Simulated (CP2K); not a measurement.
# SnH2ClO (SMILES [O][SnH2][Cl]), step by step

Aim: a structure relaxation (MNDO), then vibrational wavenumbers of SnH2ClO. 

Program for the calculation: CP2K 2026.2.

4 further runs of the same task are left out: 3 that didn't finish, 1 set aside as unsound or not needed.

## Step 1: The structure to begin with

SnH2ClO: 5 atoms, total charge 0, spin state doublet. As SMILES, `[O][SnH2][Cl]`. All atoms were displaced at random from a relaxed shape. The run starts from this shape.

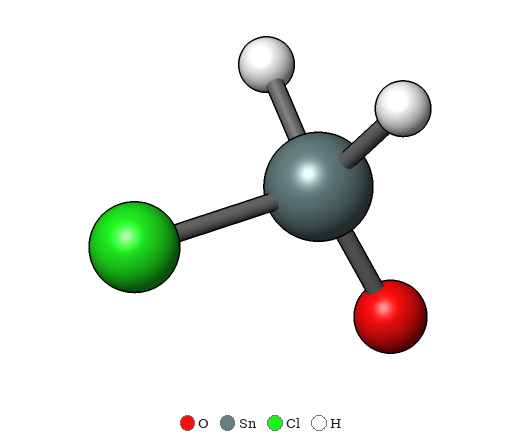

Viewed from a chosen angle; oxygen red, tin teal, chlorine green, hydrogen white.

## Step 2: A geometry optimisation at MNDO (run 1)

Input file run.inp:

```
&FORCE_EVAL
 METHOD QUICKSTEP
 &DFT
  CHARGE 0
  MULTIPLICITY 2
  LSD T
  &QS
   METHOD MNDO
   EPS_DEFAULT 1.0E-10
   &SE
    &COULOMB
     CUTOFF [angstrom] 50
     RC_RANGE [angstrom] 0
    &END COULOMB
    &EXCHANGE
     CUTOFF [angstrom] 50
     RC_RANGE [angstrom] 0
    &END EXCHANGE
   &END SE
  &END QS
  &POISSON
   PERIODIC NONE
   POISSON_SOLVER ANALYTIC
  &END POISSON
  &SCF
   SCF_GUESS ATOMIC
   EPS_SCF 1.0E-07
   MAX_SCF 40
   &OT ON
    MINIMIZER CG
    PRECONDITIONER FULL_SINGLE_INVERSE
   &END OT
   &OUTER_SCF
    EPS_SCF 1.0E-07
    MAX_SCF 10
   &END OUTER_SCF
  &END SCF
  ! extra output
  &PRINT
   &MOMENTS
    PERIODIC F
    REFERENCE COM
    MAX_MOMENT 1
   &END MOMENTS
   &MULLIKEN OFF
   &END MULLIKEN
   &HIRSHFELD OFF
   &END HIRSHFELD
  &END PRINT
 &END DFT
 ! atoms, cell and kinds
 &SUBSYS
  &CELL
   ABC [angstrom] 13 12.7 12.7
   PERIODIC NONE
  &END CELL
  &COORD
   O     -0.407618    -0.458396     1.805354
   Sn     0.093785    -0.105356     0.161807
   Cl    -1.433441     1.294915    -0.921998
   H      0.242239    -1.412909    -0.923786
   H      1.574148     0.711377    -0.063595
  &END COORD
  &TOPOLOGY
   &CENTER_COORDINATES
   &END CENTER_COORDINATES
  &END TOPOLOGY
 &END SUBSYS
&END FORCE_EVAL
&MOTION
 &GEO_OPT
  OPTIMIZER LBFGS
  MAX_ITER 100
  MAX_FORCE 1.0E-04
  RMS_FORCE 6.7E-05
 &END GEO_OPT
 &PRINT
  &TRAJECTORY
   &EACH
    GEO_OPT 1
   &END EACH
  &END TRAJECTORY
  &FORCES ON
   &EACH
    GEO_OPT 1
   &END EACH
  &END FORCES
  &RESTART OFF
  &END RESTART
  &RESTART_HISTORY OFF
  &END RESTART_HISTORY
 &END PRINT
&END MOTION
&GLOBAL
 PROJECT run
 RUN_TYPE GEO_OPT
 PRINT_LEVEL LOW
&END GLOBAL
```

Run with:

```console
$ OMP_NUM_THREADS=1 cp2k.psmp -i run.inp -o run.out
```

Log:

```text
CP2K| version string:                                       CP2K version 2026.2
[...]
 GLOBAL| Method name                                                        CP2K
[...]
 GLOBAL| Run type                                                        GEO_OPT
[...]
                             - Atoms:                                          5
[...]
                             - Spherical basis functions:                     14
[...]
 Number of electrons:                                                         10
[...]
     1 OT CG       0.80E-01    0.0     0.18764215       -27.6434414612 -2.76E+01
[...]
  *** SCF run converged in    21 steps ***
[...]
 ENERGY| Total FORCE_EVAL ( QS ) energy [hartree]            -29.282086374628818
[...]
 OPT| Step number                                                              1
[...]
 OPT| Total energy [hartree]                                      -29.3216135587
[...]
 OPT| Step number                                                             11
[...]
 OPT| Total energy [hartree]                                      -29.3243977810
[...]
 OPT| Step number                                                             12
[...]
 OPT| Total energy [hartree]                                      -29.3243978750
[...]
 ***                    GEOMETRY OPTIMIZATION COMPLETED                      ***
[...]
    19 OT CG       0.64E+00    0.0     0.00000006       -29.3243978750 -1.71E-12
  *** SCF run converged in    19 steps ***
  Core-core repulsion energy [eV]:                            665.04025965381334
  Core Hamiltonian energy [eV]:                             -1309.21240424329358
  Two-electron integral energy [eV]:                         -307.57060470045656
  Electronic energy [eV]:                                   -1462.99770659352180
  Total energy [eV]:                                         -797.95744693970846
  Atomic reference energy [eV]:                               798.61227560023326
  Heat of formation [kcal/mol]:                                15.10070884415852
[...]
 SE_DIPOLE| Moment [Debye]         -2.75580221       1.40076541       0.81151766
 SE_DIPOLE| Derivative [a.u.]       0.00000000       0.00000000       0.00000000
 ENERGY| Total FORCE_EVAL ( QS ) energy [hartree]            -29.324397875025713
[...]
```

It took 6.9 s on 1 thread of Intel Xeon 6975P-C (Granite Rapids), shared host; peak memory 0.19 GiB.

Step by step:

```tsv
step	energy from the first frame kept (eV)	largest force (eV/Å)
1	0.0000	0.7649
2	-0.0175	0.6212
3	-0.0509	0.3028
4	-0.0629	0.2576
5	-0.0722	0.3308
6	-0.0736	0.2882
7	-0.0757	0.0248
8	-0.0757	0.0126
9	-0.0757	0.0100
10	-0.0757	0.0155
11	-0.0758	0.0098
12	-0.0758	0.0042
13	-0.0758	0.0042
```

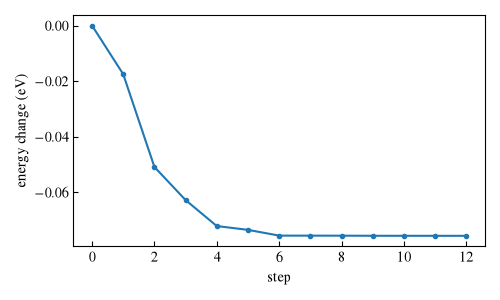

Energy along the run.

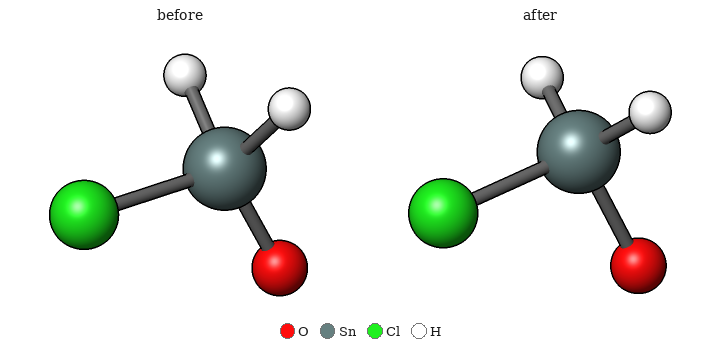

Before and after, at one scale.

After the run. Bond lengths: O1–Sn2 1.977 Å, Sn2–Cl3 2.303 Å, Sn2–H4 1.595 Å, Sn2–H5 1.595 Å. Angles: O1–Sn2–Cl3 104.4°, O1–Sn2–H4 109.2°, O1–Sn2–H5 109.2°, Cl3–Sn2–H4 107.4°, Cl3–Sn2–H5 107.5°, H4–Sn2–H5 118.2°.

## Step 3: The harmonic vibrations at MNDO (run 2)

Input file calc.inp:

```
&FORCE_EVAL
   METHOD QUICKSTEP
   &DFT
      MULTIPLICITY 2
      SPIN_POLARIZED T
      &QS
         METHOD MNDO
         EPS_DEFAULT 1.0E-10
         &SE
            &COULOMB
               CUTOFF [angstrom] 50
               RC_RANGE [angstrom] 0
            &END
            &EXCHANGE
               CUTOFF [angstrom] 50
               RC_RANGE [angstrom] 0
            &END
         &END
      &END
      &POISSON
         PERIODIC NONE
         POISSON_SOLVER ANALYTIC
      &END
      &SCF
         SCF_GUESS ATOMIC
         EPS_SCF 1.0E-08
         MAX_SCF 80
         ADDED_MOS 8
         &DIAGONALIZATION
            ALGORITHM STANDARD
         &END
         &MIXING
            METHOD DIRECT_P_MIXING
            ALPHA 0.4
         &END
      &END
      &PRINT
         &MOMENTS
            PERIODIC F
            REFERENCE COM
            MAX_MOMENT 1
         &END
         &MULLIKEN OFF
         &END
         &HIRSHFELD OFF
         &END
      &END
   &END
   &SUBSYS
      &CELL
         ABC 13 12.7 12.7
         PERIODIC NONE
      &END
      &COORD
         O      6.021115     5.945871     7.729801
         Sn     6.622545     6.317635     5.883701
         Cl     4.992112     7.693626     5.015627
         H      6.602390     4.962398     5.042364
         H      7.979183     7.155085     5.932369
      &END
      &TOPOLOGY
         &CENTER_COORDINATES
         &END
      &END
   &END
&END

&VIBRATIONAL_ANALYSIS
   DX 0.01
   INTENSITIES T
   NPROC_REP 1
   &PRINT
      &PROGRAM_RUN_INFO ON
      &END
   &END
&END

&GLOBAL
   PROJECT calc
   RUN_TYPE VIBRATIONAL_ANALYSIS
   PRINT_LEVEL LOW
&END
```

Run with:

```console
$ OMP_NUM_THREADS=1 cp2k.psmp calc.inp > calc.out
```

Log:

```text
CP2K| version string:                                       CP2K version 2026.2
 CP2K| Input file name                                                  calc.inp

 GLOBAL| Basis set file name                                           BASIS_SET
 GLOBAL| Potential file name                                           POTENTIAL
 GLOBAL| Coordinate file name                                      __STD_INPUT__
 GLOBAL| Method name                                                        CP2K
 GLOBAL| Project name                                                       calc
 GLOBAL| Run type                                           VIBRATIONAL_ANALYSIS
 GLOBAL| FFT library                                                       FFTW3
 GLOBAL| Diagonalization library                                       ScaLAPACK
 GLOBAL| Global print level                                                  LOW
 GLOBAL| Total number of message passing processes                             1
 GLOBAL| Number of threads for this process                                    1
 GLOBAL| CPU model name                                 Intel(R) Xeon(R) 6975P-C

 GENERATE|  Preliminary Number of Bonds generated:                             0
 GENERATE|  Achieved consistency in connectivity generation.

                                   2008 - 2015

 SEMIEMPIRICAL|                             Coulomb Integral cutoff/taper values
 SEMIEMPIRICAL| Cutoff [a.u.]                                             94.486
 SEMIEMPIRICAL| Taper  [a.u.]                                             94.486
 SEMIEMPIRICAL| Range  [a.u.]                                              0.000

 SEMIEMPIRICAL|                            Exchange Integral cutoff/taper values
 SEMIEMPIRICAL| Cutoff [a.u.]                                             94.486
 SEMIEMPIRICAL| Taper  [a.u.]                                             94.486
 SEMIEMPIRICAL| Range  [a.u.]                                              0.000

 *** WARNING in qs_environment.F:2191 :: More ADDED_MOs requested for beta ***
 *** spin than available.                                                  ***

 *** WARNING in qs_environment.F:2210 :: More added MOs requested than     ***
 *** available. The full set of unoccupied MOs will be used. Use           ***
 *** 'ADDED_MOS -1' to always use all available MOs and to get rid of this ***
 *** warning.                                                              ***

 TOTAL NUMBERS AND MAXIMUM NUMBERS

  Total number of            - Atomic kinds:                                   4
                             - Atoms:                                          5
                             - Shell sets:                                     8
                             - Shells:                                         8
                             - Primitive Cartesian functions:                 48
                             - Cartesian basis functions:                     14
                             - Spherical basis functions:                     14

  Maximum angular momentum of the orbital basis functions:                     1

 SCF PARAMETERS         Density guess:                                    ATOMIC
                        --------------------------------------------------------
                        max_scf:                                              80
                        max_scf_history:                                       0
                        max_diis:                                              4
                        --------------------------------------------------------
                        eps_scf:                                        1.00E-08
                        eps_scf_history:                                0.00E+00
                        eps_diis:                                       1.00E-01
                        eps_eigval:                                     1.00E-05
                        --------------------------------------------------------
                        level_shift [a.u.]:                             0.000000
                        added MOs                                         4    5
                        --------------------------------------------------------
                        Mixing method:                           DIRECT_P_MIXING
                        --------------------------------------------------------
                        No outer SCF
```

Wall time 1.1 s (1 thread of Intel Xeon 6975P-C (Granite Rapids), shared host); peak memory 0.18 GiB.

The job stopped with an error part of the way.

## Step 4: What came out

```
                            quantity                value
run 1, MNDO: total energy at the end         -29.32440 Eh
          run 1, MNDO: dipole moment               3.20 D
      run 1, MNDO: heat of formation        15.1 kcal/mol
                         run 2, MNDO  no result (stopped)
```

**Reading.** The optimisation (run 1, MNDO) took 12 steps. 1 of the 2 runs did not end normally.
